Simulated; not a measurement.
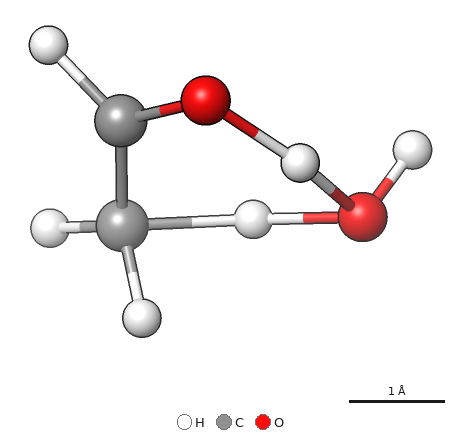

C2H6O2 (coarse preliminary run), before the saddle-point search. Style: ball-and-stick. Shown from a free direction.

The reaction that was planned forms O5–H6, H1–O7 and breaks H1–C2, H6–O7 (atoms numbered from 1 in input order).

Method: RKS PBE0-D4/def2-SVP.

Input
```yaml
crystal:
  periodic: [false, false, false]
  atoms:
    - {symbol: H, position_ang: [-0.397984, -0.838519, 0.192538]}
    - {symbol: C, position_ang: [0.888640, -0.536134, -0.260719]}
    - {symbol: C, position_ang: [0.762395, 0.840664, 0.018890]}
    - {symbol: H, position_ang: [1.578553, 1.385691, 0.536686]}
    - {symbol: O, position_ang: [-0.298069, 1.498270, -0.182096]}
    - {symbol: H, position_ang: [-1.196931, 0.589892, -0.193231]}
    - {symbol: O, position_ang: [-1.647063, -0.570785, 0.094896]}
    - {symbol: H, position_ang: [1.812150, -1.030769, 0.055014]}
    - {symbol: H, position_ang: [0.518006, -0.862981, -1.243628]}
    - {symbol: H, position_ang: [-2.019697, -0.475330, 0.981650]}
basis:
  gaussian: {orbitals: def2-SVP}
hamiltonian: {xc: pbe0, dispersion: d4}
saddle:
  f_tol: 0.04
  max_steps: 70
  order_check: false
  mode_guess:
    - [-1.8958, -0.0074, 0.2482]
    - [0.9208, 0.2164, -0.3244]
    - [0.0000, 0.0000, 0.0000]
    - [0.0000, 0.0000, 0.0000]
    - [-0.7033, -0.7108, -0.0087]
    - [1.0556, 1.6191, -0.2168]
    - [0.6227, -1.1173, 0.3017]
    - [0.0000, 0.0000, 0.0000]
    - [0.0000, 0.0000, 0.0000]
    - [0.0000, 0.0000, 0.0000]
```

Question: What does the optimiser find from here?

Answer: The search converged after 8 steps with a largest force component of 0.0038 eV/Å and a curvature of −15.95 eV/Å² along the mode that it followed. The atom that moves furthest after the best rigid fit is O7 (0.074 Å). Largest moves by element: O 0.074 Å, H 0.063 Å, C 0.022 Å. Near-neighbour distances that change, for instance: H6–O7 1.278 → 1.149 Å, H1–O7 1.281 → 1.200 Å, H1–C2 1.397 → 1.462 Å, O5–H6 1.278 → 1.286 Å. Bond angles that change, for instance: H1–O7–H6 82.2° → 84.8°.

Final geometry:

```xyz
10

H    -0.4541   -0.8203    0.1751
C     0.9087   -0.5352   -0.2704
C     0.7527    0.8327    0.0159
H     1.5546    1.3745    0.5586
O    -0.3191    1.4719   -0.1887
H    -1.2009    0.5363   -0.1604
O    -1.6092   -0.5080    0.0887
H     1.8362   -1.0188    0.0451
H     0.5218   -0.8835   -1.2379
H    -1.9907   -0.4496    0.9739
```

After the run, drawn alike:

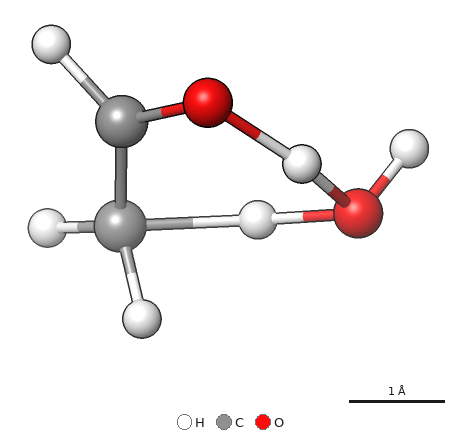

The run behind this (10 atoms in its input) took 20 s on 4 threads (processor not recorded). The program was a development build.
